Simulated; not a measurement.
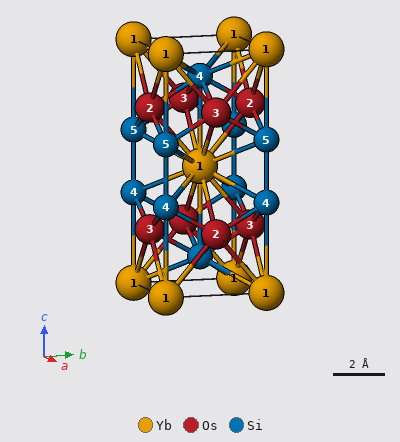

Figure 1. The input geometry (ball-and-stick view of the cell 2 times as large as that of the calculation, set on its symmetry axes, seen slightly off an axis; atoms are numbered from 1 in the order of the input). An atom can appear more than once, as a periodic image.

YbOs$_{2}$Si$_{2}$: single-point calculation

System: YbOs$_{2}$Si$_{2}$ (I4/mmm, 5 atoms in the cell).
Method: DFT, r2SCAN, plane waves, PAW.

The structure was built on a prototype by a generator; it need not be a known phase. The run did not end well. Figures and captions count atoms from 1; the log counts them from 0 in places.

Output:
```
Engine: dft, aarch64-unknown-linux-gnu
Pseudopotentials: kind: paw
Pseudopotential: Yb, paw, valence charge 24, recommended cutoff 500 eV (meta_gga), Yb.paw
Pseudopotential: Os, paw, valence charge 16, recommended cutoff 500 eV (meta_gga), Os.paw
Pseudopotential: Si, paw, valence charge 4, recommended cutoff 500 eV (meta_gga), Si.paw
Functional definition: r2SCAN
  parameter k0 = 0.174
  parameter k1 = 0.065
  parameter a1 = 4.9479
  exchange = r2scan_x(k0 = k0, k1 = k1, a1 = a1)
  correlation = r2scan_c
Crystal: 5 atoms, lattice volume = 83.120 Å³
Basis set: ecut = 500 eV, 2121 PW (Γ), exchange–correlation on 180×180×180 points (64 copies of the dense FFT grid, shifted against one another)
Bands: 39, of which v1, the nominal top of the filled ones, is band 32 counted from 1 (31 counted from 0)
Symmetry: 16 space group operations
Space group: I4/mmm (ITA 139), of the structure as read, at distance tolerance 4.4e-5 Å
k-points: 163 of 1728
Non-local potential: Yb, projectors of the file, l = 0: 3, l = 1: 2, l = 2: 2, l = 3: 3
Non-local potential: Os, projectors of the file, l = 0: 3, l = 1: 2, l = 2: 2, l = 3: 1
Non-local potential: Si, projectors of the file, l = 0: 2, l = 1: 2, l = 2: 2
PAW form: soft (Blöchl's): semilocal exchange-correlation on the pseudo side does not see the compensation charge
PAW frozen core: Yb, regenerated for the run's functional (the file was generated under x = pbe(κ = 0.804, μ = 0.2195149727645171), c = pbe(β = 0.06672455060314922))
PAW frozen core: Os, regenerated for the run's functional (the file was generated under x = pbe(κ = 0.804, μ = 0.2195149727645171), c = pbe(β = 0.06672455060314922))
PAW frozen core: Si, regenerated for the run's functional (the file was generated under x = pbe(κ = 0.804, μ = 0.2195149727645171), c = pbe(β = 0.06672455060314922))
PAW one-centre angular grid: Yb, 2702 points (default); XC on 160 Gauss nodes
PAW one-centre angular grid: Os, 590 points (default); XC on 160 Gauss nodes
PAW one-centre angular grid: Si, 302 points (default); XC on 160 Gauss nodes
Initial density: superposition of atomic densities (neutral atoms: chi_scale 0, normalization atom), corrected by the library's trained network
Initial wavefunctions: pseudopotential atomic-orbital guess
Functional: x = r2scan, c = r2scan; τ floored in thin density (d = 2e-4 eV/Å³)
SCF iter   1: F=—  HF=-37882.700803 eV  |F-HF|=—  |Δ(HF+E_count)|=         —  Δρ=3.82e-2  dr2=1.10e0  dr2_τ=9.91e-2  ethr=1.77e-3  ⟨swp⟩=7.9  Hψ=28127  notcnv=0
preconditioner: auto → Kerker (q_TF=auto, 2.612 Å⁻¹)  [metal: Δε(μ)=0.004 eV  Ē_g=9.136 eV  σ=0.050 eV  W_gap=0.05  n_scr=32 (ndim 8)  ℏωp=27.6 eV  f_vac=0.000  D(μ)=2.75/eV (n_scr^D=14)]
SCF iter   2: F=—  HF=-37882.768783 eV  |F-HF|=—  |Δ(HF+E_count)|=   6.80e-2  Δρ=1.82e-2  dr2=5.32e-1  dr2_τ=5.06e-2  ethr=1.72e-3  ⟨swp⟩=4.6  Hψ=17161  notcnv=0  defer=35
iter 3 solved again at ethr=8.54e-6 eV; its pass at ethr=8.31e-4 eV (dr2=5.46e-3 eV) is discarded
SCF iter   3: F=—  HF=-37882.637458 eV  |F-HF|=—  |Δ(HF+E_count)|=   1.31e-1  Δρ=1.82e-3  dr2=6.76e-3  dr2_τ=5.09e-4  ethr=8.54e-6  ⟨swp⟩=5.2  Hψ=30032  notcnv=0  defer=58
SCF iter   4: F=—  HF=-37882.636309 eV  |F-HF|=—  |Δ(HF+E_count)|=   1.15e-3  Δρ=5.78e-4  dr2=3.00e-4  dr2_τ=1.41e-6  ethr=8.54e-6  ⟨swp⟩=2.3  Hψ=11825  notcnv=0  defer=20
SCF iter   5: F=—  HF=-37882.636285 eV  |F-HF|=—  |Δ(HF+E_count)|=   2.40e-5  Δρ=5.07e-5  dr2=4.22e-6  dr2_τ=6.33e-8  ethr=4.68e-7  ⟨swp⟩=2.1  Hψ=11797  notcnv=0  defer=4
SCF iter   6: F=—  HF=-37882.636286 eV  |F-HF|=—  |Δ(HF+E_count)|=   9.35e-7  Δρ=1.31e-5  dr2=1.64e-7  dr2_τ=4.16e-9  ethr=6.59e-9  ⟨swp⟩=4.1  Hψ=16640  notcnv=0  defer=4
```

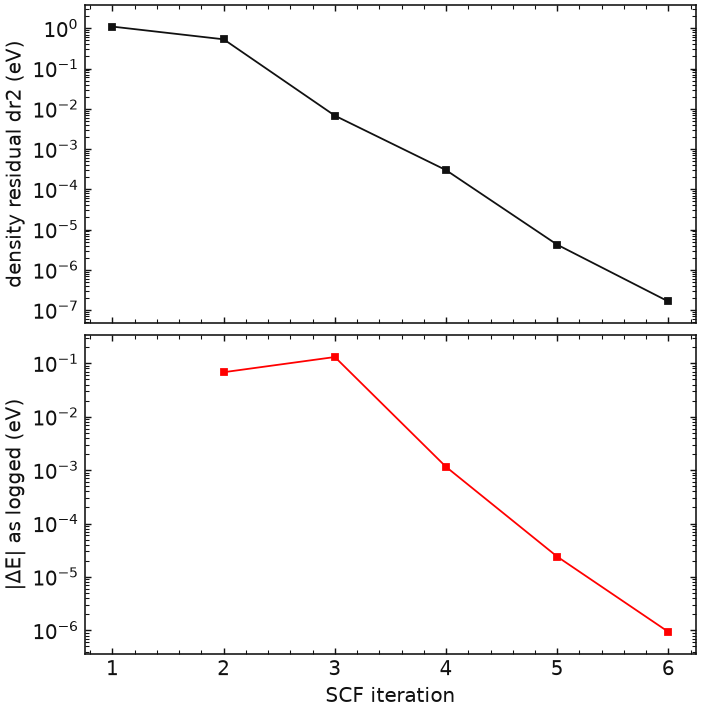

Figure 2. Convergence of the self-consistent field: density residual dr2 and size of the energy change against the SCF iteration. The run ended after 6 iterations.

```
Error: SIGTERM received: cancelled by the caller after 6 completed SCF iterations
```

This output came from the following input.

The input:
```yaml
crystal:
  lattice:
    - [-2.0738486725, 2.0738486725, 4.8316310054]
    - [2.0738486725, -2.0738486725, 4.8316310054]
    - [2.0738486725, 2.0738486725, -4.8316310054]
  atoms:
    - { symbol: Yb, position: [0.0, 0.0, 0.0] }
    - { symbol: Os, position: [0.75, 0.25, 0.5] }
    - { symbol: Os, position: [0.25, 0.75, 0.5] }
    - { symbol: Si, position: [0.3709291164, 0.3709291164, 0.0] }
    - { symbol: Si, position: [0.6290708836, 0.6290708836, 0.0] }
basis:
  ecutwfc: 500
kpoints:
  mp_grid: { grid: [12, 12, 12] }
hamiltonian:
  xc: r2scan
scf:
  occupations: { method: gaussian, width: 0.05 }
  algorithm: direct_min
output:
  forces: true
  eigenvalues: true
  stress: true
```

Launch command:
```bash
dft run input.yaml --threads 8 --pin off --max-ram 14336MiB --backend cpu --events-out ev --progress --plain --runs-dir out
```

Outcome:

```tsv
quantity	value
outcome	stopped at the time limit
space group (tolerance 0.01 Å)	I4/mmm (139)
hardware	8 threads of Arm Neoverse V2, 24 GiB of memory available, shared host
wall time	50 s (CPU time 6.5 min)
peak memory	2.1 GiB
```

What went wrong:

Settings chosen away from the usual ones: scf.algorithm set to direct_min. The run was cut off by its time limit, so the output is incomplete.
